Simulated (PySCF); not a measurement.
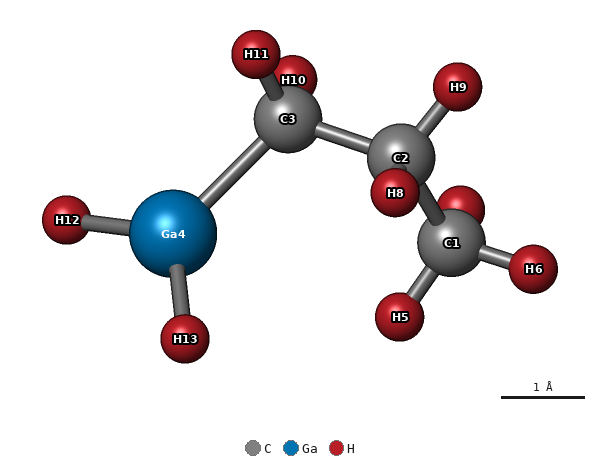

**Figure 1.** The structure as given in the input (ball-and-stick view, seen at a tilt; atoms are numbered from 1 in the order of the input). Sticks mark near contacts. Bond lengths as drawn: C–C 1.52 to 1.53 Å, C–Ga 1.98 Å, C–H 1.10 to 1.11 Å and Ga–H 1.58 Å.

# C3H9Ga: one change and its effect

System: C3H9Ga, SMILES CC[CH2][GaH2].
Method of the first run: TDDFT B3LYP/def2-SVPD, vertical, gas phase, core orbitals frozen in the response (PySCF 2.14.0).

The geometry comes from this level: PBE0-D3(BJ)/def2-SVP. Text and figures count atoms from 1; the logs count them from 0 in places.

### Input, the first run
```
{"job": {"kind": "uv", "xc": "B3LYP", "basis": "def2-SVPD", "ip": true}, "charge": 0, "multiplicity": 1}
C     -1.350168     0.280046    -1.014408
C     -0.849230    -0.335003     0.283432
C      0.605197    -0.790916     0.202174
Ga     1.923846     0.650327    -0.102505
H     -0.760288     1.173574    -1.286021
H     -2.402186     0.595928    -0.942834
H     -1.272410    -0.433742    -1.850879
H     -0.963364     0.400098     1.099181
H     -1.500198    -1.185792     0.554009
H      0.734231    -1.567318    -0.572756
H      0.916426    -1.275498     1.147927
H      3.352459     0.336078    -0.690746
H      1.572148     2.135314     0.301705
```

The first line tells a small driver script what to run in PySCF; the rest is the geometry in Å.

Command:
```bash
OMP_NUM_THREADS=1 python <driver script> task.json out
```

Hardware: 1 CPU thread, shared host.

### Output (the first run)
```
coarse grid: 45208 points
cycle   1  E = -2044.2212646468  dE = -4.819e-01  |g| = 6.559e-01  |ddm| = 4.315e+00
cycle   2  E = -2044.1517907367  dE =  6.947e-02  |g| = 8.964e-01  |ddm| = 1.686e+00
cycle   3  E = -2044.2970872378  dE = -1.453e-01  |g| = 5.067e-02  |ddm| = 1.075e+00
cycle   4  E = -2044.2976995118  dE = -6.123e-04  |g| = 2.897e-02  |ddm| = 1.089e-01
cycle   5  E = -2044.2978898340  dE = -1.903e-04  |g| = 4.024e-03  |ddm| = 3.339e-02
cycle   6  E = -2044.2978937758  dE = -3.942e-06  |g| = 9.556e-04  |ddm| = 7.618e-03
final grid: 95264 points
cycle   7  E = -2044.2978441317  dE = -6.063e-08  |g| = 1.093e-03  |ddm| = 9.550e-03
cycle   8  E = -2044.2978440024  dE =  1.293e-07  |g| = 1.318e-03  |ddm| = 3.157e-03
cycle   9  E = -2044.2978444330  dE = -4.306e-07  |g| = 9.691e-05  |ddm| = 1.622e-03
cycle  10  E = -2044.2978444356  dE = -2.627e-09  |g| = 1.698e-05  |ddm| = 1.654e-04
cycle  11  E = -2044.2978444357  dE = -8.504e-11  |g| = 3.628e-06  |ddm| = 2.771e-05
converged SCF energy = -2044.2978444357

Static polarisability (au): isotropic 69.677, principal 59.474 68.087 81.469

Singlet excitations
state   eV       nm        f      main configurations
  1   4.5454    272.8   0.00126   H->L 1.00
  2   5.2007    238.4   0.00012   H-1->L 1.00
  3   6.6852    185.5   0.00660   H->L+1 0.94
  4   6.7216    184.5   0.00049   H-2->L 0.95
  5   6.9191    179.2   0.00038   H-3->L 0.96
  6   7.2602    170.8   0.15230   H->L+2 0.78, H-4->L 0.14
  7   7.4122    167.3   0.07333   H-4->L 0.83, H->L+2 0.12
  8   7.4505    166.4   0.06735   H-1->L+1 0.96
  9   7.5573    164.1   0.00181   H->L+3 0.95
 10   7.6952    161.1   0.06831   H->L+4 0.83, H->L+5 0.09

Triplet excitations (Tamm-Dancoff, eV): 4.2382 4.7535 6.3598 6.6337
Vertical ionisation energy (delta-SCF) = 9.5334 eV
Vertical electron affinity (delta-SCF) = -0.2269 eV
```

For the second run the input was changed thus:
```diff
-"xc": "B3LYP"
+"xc": "CAM-B3LYP"
```

How does the second run compare with the first run?

The total energies belong to different methods, so their difference says nothing on which is more stable or more accurate. The HOMO goes from −7.32 to −8.85 eV. The LUMO goes from −1.65 to −0.48 eV. The dipole moment goes from 0.92 to 0.87 D. The lowest excitation goes from 4.55 to 4.79 eV. The strongest computed line goes from 7.26 to 7.78 eV (the strongest in each run, whichever transition that is). The functional changes from B3LYP to CAM-B3LYP. The SCF takes 10 iterations against 11.

### Output (the second run)
```
coarse grid: 45208 points
cycle   1  E = -2044.2356730346  dE = -4.159e-01  |g| = 5.331e-01  |ddm| = 4.192e+00
cycle   2  E = -2044.2344666608  dE =  1.206e-03  |g| = 5.895e-01  |ddm| = 1.113e+00
cycle   3  E = -2044.2808708660  dE = -4.640e-02  |g| = 2.543e-02  |ddm| = 6.179e-01
cycle   4  E = -2044.2809906752  dE = -1.198e-04  |g| = 1.318e-02  |ddm| = 6.676e-02
cycle   5  E = -2044.2810348214  dE = -4.415e-05  |g| = 2.531e-03  |ddm| = 1.995e-02
cycle   6  E = -2044.2810364715  dE = -1.650e-06  |g| = 5.218e-04  |ddm| = 4.780e-03
final grid: 95264 points
cycle   7  E = -2044.2810105545  dE = -7.410e-08  |g| = 4.778e-04  |ddm| = 4.765e-03
cycle   8  E = -2044.2810105571  dE = -2.619e-09  |g| = 5.021e-04  |ddm| = 1.214e-03
cycle   9  E = -2044.2810106019  dE = -4.481e-08  |g| = 3.332e-05  |ddm| = 5.114e-04
cycle  10  E = -2044.2810106021  dE = -2.356e-10  |g| = 8.729e-06  |ddm| = 6.543e-05
converged SCF energy = -2044.2810106021

Static polarisability (au): isotropic 68.367, principal 58.815 66.999 79.286

Singlet excitations
state   eV       nm        f      main configurations
  1   4.7872    259.0   0.00164   H->L 0.97
  2   5.3438    232.0   0.00013   H-1->L 0.99
  3   7.0828    175.0   0.01726   H->L+1 0.78, H->L+2 0.18
  4   7.5178    164.9   0.00535   H-2->L 0.87
  5   7.6641    161.8   0.03827   H-3->L 0.69, H->L+2 0.14
  6   7.7814    159.3   0.18025   H->L+2 0.38, H-3->L 0.27, H->L+3 0.14
  7   7.9091    156.8   0.15124   H-1->L+1 0.87
  8   8.0219    154.6   0.00819   H->L+3 0.63, H->L+2 0.12
  9   8.1047    153.0   0.06697   H->L+4 0.43, H-1->L+2 0.17, H->L+5 0.15
 10   8.1955    151.3   0.03457   H-1->L+2 0.59, H->L+4 0.11

Triplet excitations (Tamm-Dancoff, eV): 4.4473 4.8560 6.6490 7.1046
Vertical ionisation energy (delta-SCF) = 9.6803 eV
Vertical electron affinity (delta-SCF) = -0.2739 eV
```

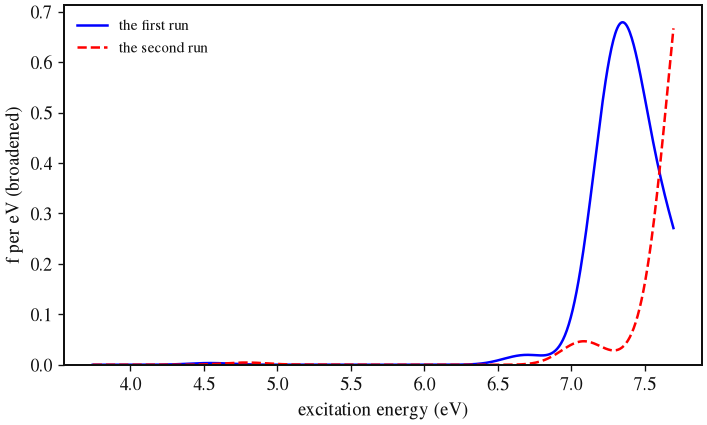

**Figure 2.** Absorption of the two runs from their computed states, each broadened by a Gaussian of 0.35 eV full width; the range ends where the shorter list of states ends.

### The two runs side by side

```csv
quantity,the first run,the second run
outcome,converged,converged
total energy (hartree),−2044.297844,−2044.281011
HOMO (eV),−7.32,−8.85
LUMO (eV),−1.65,−0.48
dipole moment (D),0.92,0.87
lowest excitation (eV),4.55,4.79
SCF iterations,11,10
strongest computed line (eV),7.26,7.78
basis functions,170,170
wall time (shared host),1.7 min,97 s
```

For both runs: Spin–orbit coupling is left out, which matters for the heavy atoms.

Hardware for the timed runs behind this: one thread of Arm Neoverse V2. The machines were shared with other jobs.
